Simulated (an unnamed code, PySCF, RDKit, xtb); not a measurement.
# C2H4BNa: a search for the lowest isomer, part 2 of 2

Given the formula C2H4BNa and nothing else, which arrangement of the atoms is the most stable in the gas at 298.15 K, and what are its properties?

xtb, the unnamed code and PySCF; isolated molecules.

**10. The final energy**

Each finalist gets a single point at CCSD(T)/def2-TZVP.

c748a, CCSD(T)/def2-TZVP:

Input file input.yaml:

```yaml
crystal:
  periodic: [false, false, false]
  atoms:
    - {symbol: C, position_ang: [-1.132238, 3.004420, 0.079303]}
    - {symbol: C, position_ang: [0.409428, 0.920620, -1.087180]}
    - {symbol: B, position_ang: [-0.479586, 1.959295, -0.654360]}
    - {symbol: Na, position_ang: [0.988975, 1.998970, 1.215585]}
    - {symbol: H, position_ang: [-0.627606, 3.948031, 0.338995]}
    - {symbol: H, position_ang: [-2.220802, 3.067042, 0.189271]}
    - {symbol: H, position_ang: [0.561481, -0.005303, -0.510928]}
    - {symbol: H, position_ang: [0.775740, 0.838635, -2.116790]}
basis:
  gaussian:
    orbitals: def2-TZVP
magnetization:
  spin_polarized: false
  initial_magnetization: 0
correlation:
  method: ccsd_t
  frozen_orbitals: {B: 1, C: 1, H: 0, Na: 1}
```

Started as:

```bash
$ dft run input.yaml --threads 1 --pin off --max-ram 2610MiB --events-out events.jsonl --progress --plain --runs-dir runs
```

The log of the run, shortened:

```text
Warning: RAYON_NUM_THREADS=1 ignored (pool sized by the plan → 1); use --threads N
Functional definition: HF
  name "HF"
[...]
1073 factors; integrals over basis functions are off by at most 1.2e-3 eV
[...]
mean field -7199.85871750 eV, -264.5899276286 hartree, gradient 3.9e-6 eV, S^2 0.000000; 0 other end points of the search recorded, 0 dependent functions left out
4 core orbitals not correlated: weight in the atoms' cores, before any rotation towards them, 1.000 or more for the frozen orbitals, at most 0.000 for the correlated occupied ones
reference -7199.85871750 eV, -264.5899276286 hartree; 12, 12 occupied and 133, 133 virtual orbitals, 1073 factors
second order -16.39908628 eV of doubles, -0.00000000 eV of singles
cycle   1  -16.86742634 eV  change   -4.7e-1 eV  update   8.4e-2
[...]
cycle  10  -17.29611436 eV  change    2.0e-5 eV  update   1.8e-5
perturbative correction -0.66786959 eV, -0.0245437548 hartree
Total energy: -7217.82270145 eV, -265.2500918624 hartree
```

It took 50 s on 1 thread of Arm Neoverse V1, shared host; peak memory 1.1 GiB.

**11. c868 at CCSD(T)/def2-TZVP**

Input file input.yaml:

```yaml
crystal:
  periodic: [false, false, false]
  atoms:
    - {symbol: C, position_ang: [-1.379686, 0.916771, 0.805881]}
    - {symbol: C, position_ang: [-0.810058, 0.118747, 0.068286]}
    - {symbol: B, position_ang: [0.032235, -0.741767, -0.974480]}
    - {symbol: Na, position_ang: [0.575227, 1.585120, -1.214280]}
    - {symbol: H, position_ang: [-0.187750, -1.936985, -0.915101]}
    - {symbol: H, position_ang: [-0.230847, -0.330828, -2.127338]}
    - {symbol: H, position_ang: [1.248809, -0.535452, -0.763392]}
    - {symbol: H, position_ang: [-1.936909, 1.517934, 1.500423]}
basis:
  gaussian:
    orbitals: def2-TZVP
total_charge: 0
magnetization:
  spin_polarized: false
correlation:
  method: ccsd_t
  frozen_orbitals: {B: 1, C: 1, H: 0, Na: 1}
```

Started as:

```bash
$ dft run input.yaml --threads 1 --pin off --max-ram 2610MiB --events-out events.jsonl --progress --plain --runs-dir runs
```

The log of the run, shortened:

```text
Warning: RAYON_NUM_THREADS=1 ignored (pool sized by the plan → 1); use --threads N
[... 2 set-up lines as earlier in the session ...]
[...]
1071 factors; integrals over basis functions are off by at most 9.7e-4 eV
[...]
mean field -7199.97484476 eV, -264.5941952268 hartree, gradient 8.3e-7 eV, S^2 0.000000; 0 other end points of the search recorded, 0 dependent functions left out
4 core orbitals not correlated: weight in the atoms' cores, before any rotation towards them, 1.000 or more for the frozen orbitals, at most 0.000 for the correlated occupied ones
reference -7199.97484476 eV, -264.5941952268 hartree; 12, 12 occupied and 133, 133 virtual orbitals, 1071 factors
second order -16.48038682 eV of doubles, -0.00000000 eV of singles
cycle   1  -16.81898531 eV  change   -3.4e-1 eV  update   9.4e-2
[...]
cycle   9  -17.34187257 eV  change   -6.2e-6 eV  update   1.7e-5
perturbative correction -0.68749681 eV, -0.0252650416 hartree
Total energy: -7218.00421414 eV, -265.2567623308 hartree
```

Run time: 48 s. Hardware: 1 thread of Arm Neoverse V1, shared host; peak memory 1.1 GiB.

**12. The ranking**

Energies in kcal/mol from c868; G adds the thermal terms to the CCSD(T)/def2-TZVP energy.

| label | SMILES | spin | B3LYP-D3(BJ)/def2-SVP | HF/def2-TZVP | MP2/def2-TZVP | CCSD(T)/def2-TZVP | G | share at equilibrium | T1 |
| --- | --- | --- | --- | --- | --- | --- | --- | --- | --- |
| c868 | [CH][C]1[BH]23[H][Na]12[H]3 ‡ | singlet | 0.0 | 0.0 | 0.0 | 0.0 | 0.0 | 100.0 % | 0.012 |
| c748a | [CH2]1[B]2[CH2][Na]12 ‡ | singlet | -0.2 | 2.7 | 4.6 | 4.2 | 6.2 | < 0.1 % | 0.012 |
| c301a | [CH2][C]1[BH]2[H][Na]21 ‡ | singlet | 3.3 | 7.7 | 9.9 | 7.8 | 7.8 | < 0.1 % | 0.013 |
| c591a | [CH3][B]1[CH][Na]1 ‡ | singlet | 5.9 | 10.1 | 7.9 | 9.3 | 10.4 | < 0.1 % | 0.011 |

‡ marks the bonded skeleton alone, with all bonds drawn single: no Lewis structure was assigned that passes a check against the bond lengths.

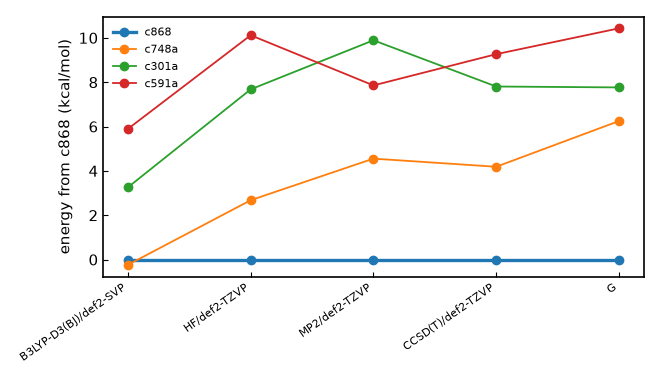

The finalists at each level, measured from c868.

Lowest found: c868, `[CH][C]1[BH]23[H][Na]12[H]3` ‡, a singlet of point group Cs. Bond lengths: C1–C2 1.227 Å, C2–B3 1.593 Å, C2–Na4 2.390 Å, B3–Na4 2.401 Å, B3–H5 1.217 Å, B3–H6 1.252 Å, B3–H7 1.252 Å, C1–H8 1.074 Å. Some angles: C1–C2–B3 172.1°, C1–C2–Na4 101.1°, B3–C2–Na4 71.0°, C2–B3–Na4 70.2°, C2–Na4–B3 38.8°, C2–C1–H8 173.4°, C2–B3–H5 113.8°, C2–B3–H6 108.3°, C2–B3–H7 108.3°, Na4–B3–H5 176.0°.

```xyz
8

C    -1.3797    0.9168    0.8059
C    -0.8101    0.1187    0.0683
B     0.0322   -0.7418   -0.9745
Na    0.5752    1.5851   -1.2143
H    -0.1878   -1.9370   -0.9151
H    -0.2308   -0.3308   -2.1273
H     1.2488   -0.5355   -0.7634
H    -1.9369    1.5179    1.5004
```

‡ marks the bonded skeleton alone, with all bonds drawn single: no Lewis structure was assigned that passes a check against the bond lengths.

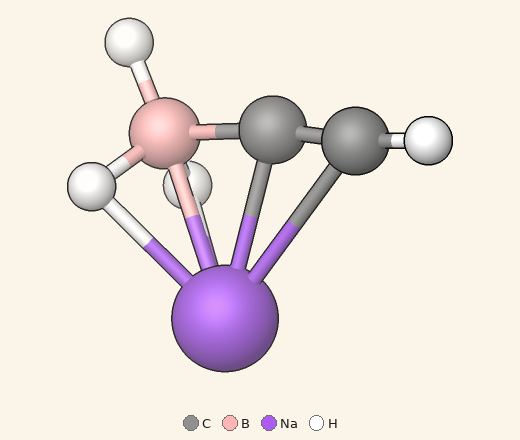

The lowest structure found, seen from a chosen angle (carbon grey, boron pink, sodium purple, hydrogen white).

**13. Density, orbitals and dipole (PBE0/def2-TZVPD)**

input.yaml, as its differences from that of step 11:

```diff
@@ -13,8 +13,5 @@
   gaussian:
-    orbitals: def2-TZVP
-total_charge: 0
-magnetization:
-  spin_polarized: false
-correlation:
-  method: ccsd_t
-  frozen_orbitals: {B: 1, C: 1, H: 0, Na: 1}
+    orbitals: def2-TZVPD
+hamiltonian:
+  xc: {name: PBE0}
+output: {forces: true, orbitals: {seedname: orbitals}}
```

Started as:

```bash
$ dft run input.yaml --threads 1 --pin off --max-ram 2610MiB --events-out events.jsonl --progress --plain --runs-dir runs
```

The log of the run, shortened:

```text
Warning: RAYON_NUM_THREADS=1 ignored (pool sized by the plan → 1); use --threads N
Functional definition: PBE0
  name "PBE0"
[...]
1047 factors; their error is unknown
[...]
mean field -7225.12007093 eV, -265.5182652443 hartree, gradient 1.1e-5 eV, S^2 0.000000; 0 other end points of the search recorded, 0 dependent functions left out
[...]
reference -7225.12011636 eV, -265.5182669140 hartree; 16, 16 occupied and 166, 166 virtual orbitals, 1047 factors
[...]
Atom 3 at     0.575227     1.585120    -1.214280 Å, force    -0.038845    -0.046850     0.035059 eV/Å
Atom 4 at    -0.187750    -1.936985    -0.915101 Å, force     0.037956     0.258019    -0.002550 eV/Å
Atom 5 at    -0.230847    -0.330828    -2.127338 Å, force     0.029356    -0.049207     0.209433 eV/Å
Atom 6 at     1.248809    -0.535452    -0.763392 Å, force    -0.216008    -0.015198    -0.016567 eV/Å
Atom 7 at    -1.936909     1.517934     1.500423 Å, force     0.167473    -0.182179    -0.208898 eV/Å
Dipole moment:     0.490236     1.526029    -0.302773 e Å
```

Wall time 9.6 s (1 thread of Arm Neoverse V1, shared host).

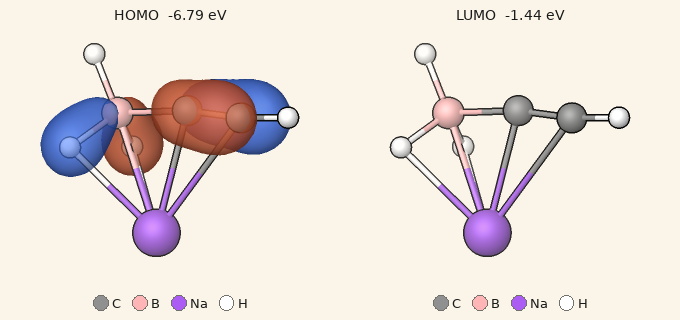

Frontier orbitals of this run, surfaces at ±0.2 Å^-3/2.

**14. Frequencies after a tight-binding relaxation (GFN2-xTB)**

Input file start.xyz:

```xyz
8
c868
C     -1.379686     0.916771     0.805881
C     -0.810058     0.118747     0.068286
B      0.032235    -0.741767    -0.974480
Na     0.575227     1.585120    -1.214280
H     -0.187750    -1.936985    -0.915101
H     -0.230847    -0.330828    -2.127338
H      1.248809    -0.535452    -0.763392
H     -1.936909     1.517934     1.500423
```

Started as:

```bash
$ xtb start.xyz --gfn 2 --ohess tight
```

The log of the run, shortened:

```text
[...]
         ::                     SUMMARY                     ::
         :::::::::::::::::::::::::::::::::::::::::::::::::::::
         :: total energy              -7.703679786119 Eh    ::
         :: gradient norm              0.000347346003 Eh/a0 ::
         :: HOMO-LUMO gap              2.198468397415 eV    ::
         ::.................................................::
         :: SCC energy                -7.872900161285 Eh    ::
         :: -> isotropic ES            0.084956487851 Eh    ::
         :: -> anisotropic ES          0.011542800854 Eh    ::
         :: -> anisotropic XC          0.009659282821 Eh    ::
         :: -> dispersion             -0.004085350282 Eh    ::
         :: repulsion energy           0.169220375166 Eh    ::
         :: add. restraining           0.000000000000 Eh    ::
         :: total charge              -0.000000000000 e     ::
         :::::::::::::::::::::::::::::::::::::::::::::::::::::
[...]
          | TOTAL ENERGY               -7.703679786124 Eh   |
          | TOTAL ENTHALPY             -7.652564822593 Eh   |
          | TOTAL FREE ENERGY          -7.687293839533 Eh   |
          | GRADIENT NORM               0.000346992412 Eh/α |
[...]
```

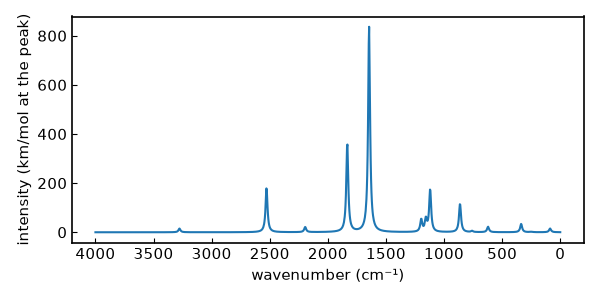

Harmonic infrared spectrum, unscaled, lines broadened by 10 cm⁻¹.

**15. Electronic excitations (TD-CAM-B3LYP/def2-SVPD)**

An in-house driver calls PySCF's response routines at TD-CAM-B3LYP/def2-SVPD; it has no typed input.

The log of the run:

```text
coarse grid: 7368 points
cycle   1  E = -265.4311116940  dE =  1.706e-01  |g| = 3.468e-01  |ddm| = 6.897e+00
cycle   2  E = -265.4360762447  dE = -4.965e-03  |g| = 3.723e-01  |ddm| = 1.632e+00
cycle   3  E = -265.4738113156  dE = -3.774e-02  |g| = 1.015e-01  |ddm| = 7.695e-01
cycle   4  E = -265.4762778958  dE = -2.467e-03  |g| = 1.993e-02  |ddm| = 1.962e-01
cycle   5  E = -265.4763908028  dE = -1.129e-04  |g| = 3.405e-03  |ddm| = 9.604e-02
cycle   6  E = -265.4763947241  dE = -3.921e-06  |g| = 9.247e-04  |ddm| = 1.710e-02
final grid: 66432 points
cycle   7  E = -265.5126800552  dE = -1.618e-05  |g| = 2.056e-03  |ddm| = 1.317e-01
cycle   8  E = -265.5126804144  dE = -3.592e-07  |g| = 1.851e-03  |ddm| = 1.355e-02
cycle   9  E = -265.5126813536  dE = -9.391e-07  |g| = 4.617e-04  |ddm| = 3.249e-03
cycle  10  E = -265.5126814027  dE = -4.911e-08  |g| = 1.275e-04  |ddm| = 6.874e-04
cycle  11  E = -265.5126814073  dE = -4.571e-09  |g| = 1.358e-05  |ddm| = 3.654e-04
cycle  12  E = -265.5126814073  dE = -8.504e-11  |g| = 4.100e-06  |ddm| = 5.094e-05
converged SCF energy = -265.5126814073

Static polarisability (au): isotropic 51.577, principal 41.760 46.952 66.019

Singlet excitations
state   eV       nm        f      main configurations
  1   4.5262    273.9   0.00001   H->L 0.94
  2   4.8088    257.8   0.00575   H-1->L 0.95
  3   5.9950    206.8   0.00761   H->L+5 0.29, H->L+1 0.24, H->L+4 0.12
  4   6.1949    200.1   0.02727   H->L+2 0.72, H->L+8 0.09
  5   6.3357    195.7   0.00667   H-1->L+2 0.46, H->L+1 0.20, H-1->L+8 0.17
  6   6.3774    194.4   0.02753   H-1->L+2 0.21, H->L+1 0.20, H-2->L 0.17
  7   6.5171    190.2   0.07723   H-1->L+1 0.53, H->L+2 0.13
  8   6.7162    184.6   0.00144   H-2->L 0.60, H->L+1 0.26

Triplet excitations (Tamm-Dancoff, eV): 4.4718 4.6798 5.2224
```

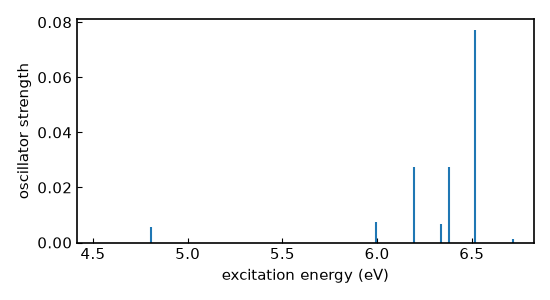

Vertical excitations as sticks.

The roots found:

```csv
excited state,energy (eV),strength
1,4.526,0.0000
2,4.809,0.0057
3,5.995,0.0076
4,6.195,0.0273
5,6.336,0.0067
6,6.377,0.0275
7,6.517,0.0772
8,6.716,0.0014
```

**16. NMR shieldings (GIAO PBE0/pcSseg-1)**

An in-house driver calls PySCF's response routines at GIAO PBE0/pcSseg-1; it has no typed input.

The log of the run:

```text
coarse grid: 7368 points
cycle   1  E = -265.3693593666  dE =  1.611e-01  |g| = 4.301e-01  |ddm| = 2.360e+00
cycle   2  E = -265.3283923818  dE =  4.097e-02  |g| = 5.851e-01  |ddm| = 1.160e+00
cycle   3  E = -265.4257177625  dE = -9.733e-02  |g| = 1.927e-01  |ddm| = 7.186e-01
cycle   4  E = -265.4349411167  dE = -9.223e-03  |g| = 1.517e-02  |ddm| = 1.351e-01
cycle   5  E = -265.4349999280  dE = -5.881e-05  |g| = 5.790e-03  |ddm| = 3.238e-02
cycle   6  E = -265.4350108797  dE = -1.095e-05  |g| = 1.350e-03  |ddm| = 8.891e-03
cycle   7  E = -265.4350113648  dE = -4.852e-07  |g| = 1.996e-04  |ddm| = 1.342e-03
final grid: 66432 points
cycle   8  E = -265.4608794712  dE = -1.859e-05  |g| = 4.304e-03  |ddm| = 1.850e-02
cycle   9  E = -265.4608802561  dE = -7.849e-07  |g| = 3.726e-03  |ddm| = 7.674e-03
cycle  10  E = -265.4608838280  dE = -3.572e-06  |g| = 4.368e-04  |ddm| = 3.974e-03
cycle  11  E = -265.4608838594  dE = -3.135e-08  |g| = 2.548e-04  |ddm| = 4.809e-04
cycle  12  E = -265.4608838750  dE = -1.566e-08  |g| = 5.475e-05  |ddm| = 2.026e-04
cycle  13  E = -265.4608838758  dE = -7.556e-10  |g| = 6.820e-06  |ddm| = 5.975e-05
converged SCF energy = -265.4608838758

GIAO shielding tensors (ppm)
atom      isotropic    diamagn.    paramagn.     s11        s22        s33       span
  0 C      100.767     262.680    -161.912     20.316     25.789    256.197    235.882
  1 C       69.550     254.687    -185.137    -46.275    -37.287    292.211    338.485
  2 B      149.735     191.698     -41.963    142.312    143.622    163.269     20.957
  3 Na     567.110     627.958     -60.848    549.110    559.953    592.265     43.155
  4 H       29.576      27.454       2.122     26.544     28.115     34.068      7.524
  5 H       30.567      29.304       1.263     28.307     29.199     34.193      5.886
  6 H       30.567      29.818       0.748     28.308     29.199     34.193      5.885
  7 H       29.790      32.409      -2.618     24.521     24.715     40.135     15.615
```

Isotropic shieldings (absolute, not shifts):

| atoms | shielding (ppm) |
| --- | --- |
| C1 | 100.8 |
| C2 | 69.5 |
| B3 | 149.7 |
| Na4 | 567.1 |
| H5 | 29.58 |
| H6 | 30.57 |
| H7 | 30.57 |
| H8 | 29.79 |

**17. The cation at the same geometry (PBE0/def2-TZVPD)**

input.yaml, as its differences from that of step 13:

```diff
@@ -14,4 +14,7 @@
     orbitals: def2-TZVPD
+total_charge: 1
 hamiltonian:
-  xc: {name: PBE0}
-output: {forces: true, orbitals: {seedname: orbitals}}
+  xc: pbe0
+magnetization:
+  spin_polarized: true
+  initial_magnetization: 1
```

Started as:

```bash
$ dft run input.yaml --threads 1 --pin off --max-ram 2610MiB --events-out events.jsonl --progress --plain --runs-dir runs
```

The log of the run, shortened:

```text
Warning: RAYON_NUM_THREADS=1 ignored (pool sized by the plan → 1); use --threads N
[... 2 set-up lines as earlier in the session ...]
[...]
1047 factors; their error is unknown
[...]
mean field -7216.18232660 eV, -265.1898091985 hartree, gradient 9.1e-6 eV, S^2 0.760407; 2 other end points of the search recorded, 0 dependent functions left out
reference -7216.18235881 eV, -265.1898103822 hartree; 16, 15 occupied and 166, 167 virtual orbitals, 1047 factors
Total energy: -7216.18235881 eV, -265.1898103822 hartree
```

Run time: 35 s. Hardware: 1 thread of Arm Neoverse V1, shared host; peak memory 0.57 GiB.

Difference from the parent: 8.94 eV.

**18. The anion at the same geometry (PBE0/def2-TZVPD)**

input.yaml, as its differences from that of step 17:

```diff
@@ -14,5 +14,3 @@
     orbitals: def2-TZVPD
-total_charge: 1
-hamiltonian:
-  xc: pbe0
+total_charge: -1
 magnetization:
@@ -20 +18,5 @@
   initial_magnetization: 1
+hamiltonian:
+  xc: {name: PBE0}
+scf:
+  lower_state_search: "off"
```

Started as:

```bash
$ dft run input.yaml --threads 1 --pin off --max-ram 2610MiB --events-out events.jsonl --progress --plain --runs-dir runs
```

The log of the run, shortened:

```text
Warning: RAYON_NUM_THREADS=1 ignored (pool sized by the plan → 1); use --threads N
[... 2 set-up lines as earlier in the session ...]
[...]
1047 factors; their error is unknown
[...]
mean field -7225.74118897 eV, -265.5410909115 hartree, gradient 4.0e-6 eV, S^2 0.750057; 0 other end points of the search recorded, 0 dependent functions left out
reference -7225.74127206 eV, -265.5410939649 hartree; 17, 16 occupied and 165, 166 virtual orbitals, 1047 factors
Total energy: -7225.74127206 eV, -265.5410939649 hartree
Checks for a lower state left out: stability, starts, cluster_reference, orbital_swaps, neighbouring_geometries, increment
```

Run time: 8.1 s. Hardware: 1 thread of Arm Neoverse V1, shared host.

Parent less the species with the added electron: 0.62 eV.

**19. The triplet at the same geometry (PBE0/def2-TZVPD)**

input.yaml, as its differences from that of step 18:

```diff
@@ -14,9 +14,6 @@
     orbitals: def2-TZVPD
-total_charge: -1
 magnetization:
   spin_polarized: true
-  initial_magnetization: 1
+  initial_magnetization: 2
 hamiltonian:
-  xc: {name: PBE0}
-scf:
-  lower_state_search: "off"
+  xc: pbe0
```

Started as:

```bash
$ dft run input.yaml --threads 1 --pin off --max-ram 2610MiB --events-out events.jsonl --progress --plain --runs-dir runs
```

The log of the run, shortened:

```text
Warning: RAYON_NUM_THREADS=1 ignored (pool sized by the plan → 1); use --threads N
[... 2 set-up lines as earlier in the session ...]
[...]
1047 factors; their error is unknown
[...]
mean field -7220.48655364 eV, -265.3479866246 hartree, gradient 9.8e-6 eV, S^2 2.009001; 8 other end points of the search recorded, 0 dependent functions left out
reference -7220.48661175 eV, -265.3479887601 hartree; 17, 15 occupied and 165, 167 virtual orbitals, 1047 factors
Total energy: -7220.48661175 eV, -265.3479887601 hartree
```

Run time: 70 s. Hardware: 1 thread of Arm Neoverse V1, shared host; peak memory 0.62 GiB.

It lies 4.63 eV above the singlet.

**20. Stability of the closed-shell solution (PBE0/def2-SVP)**

Input file input.xyz:

```xyz
8

C     -1.379686     0.916771     0.805881
C     -0.810058     0.118747     0.068286
B      0.032235    -0.741767    -0.974480
Na     0.575227     1.585120    -1.214280
H     -0.187750    -1.936985    -0.915101
H     -0.230847    -0.330828    -2.127338
H      1.248809    -0.535452    -0.763392
H     -1.936909     1.517934     1.500423
```

Input file input.py:

```python
# C2H4BNa
from pyscf import gto, dft

molecule = gto.Mole()
molecule.atom = 'input.xyz'
molecule.basis = 'def2-svp'
molecule.verbose = 3
molecule.spin = 0
molecule.max_memory = 1860
molecule.build()

mf = dft.RKS(molecule, xc='pbe0')
mf = mf.density_fit(auxbasis='def2-universal-jkfit')
mf.grids.level = 3
mf.max_cycle = 100
mf.kernel()
if not mf.converged:
    mf = mf.newton().run(mf.mo_coeff, mf.mo_occ)

e_tot = mf.e_tot
print('E = %.10f Eh' % e_tot)
mo_i, mo_e, stable_i, stable_e = mf.stability(internal=True, external=True, return_status=True)
print('stable: internal', stable_i, 'external', stable_e)
```

Started as:

```bash
$ OMP_NUM_THREADS=1 python input.py
```

The log of the run:

```text
converged SCF energy = -265.344149550369
E = -265.3441495504 Eh
<class 'pyscf.df.df_jk.DFRKS'> wavefunction is stable in the internal stability analysis
<class 'pyscf.df.df_jk.DFRKS'> wavefunction is stable in the real -> complex stability analysis
<class 'pyscf.df.df_jk.DFRKS'> wavefunction is stable in the RHF/RKS -> UHF/UKS stability analysis
stable: internal True external True
```

**21. Summary of results**

This closing draws on all 2 parts.

| quantity | value |
| --- | --- |
| lowest structure found | [CH][C]1[BH]23[H][Na]12[H]3 ‡, singlet, Cs |
| next finalist | [CH2]1[B]2[CH2][Na]12 ‡, singlet, 6.2 kcal/mol higher in G |
| share at equilibrium, among the finalists | 100.0 % |
| funnel | 76 starts, 31 minima at GFN2-xTB, 17 screening runs, 6 relaxed, 4 ranked |
| harmonic wavenumbers, lowest and highest (B3LYP-D3(BJ)/def2-SVP) | 153 and 3449 cm⁻¹ |
| rotational constants, same geometry | 0.3057, 0.191, 0.121 cm⁻¹ |
| dipole moment (PBE0/def2-TZVPD) | 7.83 D |
| HOMO energy (PBE0/def2-TZVPD) | -6.79 eV |
| LUMO energy (PBE0/def2-TZVPD) | -1.44 eV |
| HOMO–LUMO gap (PBE0/def2-TZVPD) | 5.34 eV |
| lowest excitation (TD-CAM-B3LYP/def2-SVPD) | 4.53 eV (f = 0.000) |
| strongest of the states computed, same level | 6.52 eV (f = 0.077) |
| lowest triplet excitation, same level, Tamm-Dancoff | 4.47 eV |
| vertical ionisation energy | 8.94 eV |
| vertical electron affinity | 0.62 eV |
| vertical triplet less singlet | +4.63 eV |

The lowest structure found is `[CH][C]1[BH]23[H][Na]12[H]3` ‡. Among the finalists first place is clear (6.2 kcal/mol); structures outside the list aren't covered. HF/def2-TZVP and MP2/def2-TZVP already put its bonding pattern lowest among the structures in one piece; B3LYP-D3(BJ)/def2-SVP favours the singlet [CH2]1[B]2[CH2][Na]12 ‡. The search is not exhaustive (a finite list of starts, one conformer a finalist), so a lower isomer can't be ruled out. Patterns outside the rules of the enumeration were met only by chance. Bonds to the alkali or alkaline-earth atom are largely ionic, and its place along soft bends is ill-defined. The lowest isomer need not be the one that is made and kept in a bottle, which depends on barriers.

‡ marks the bonded skeleton alone, with all bonds drawn single: no Lewis structure was assigned that passes a check against the bond lengths.
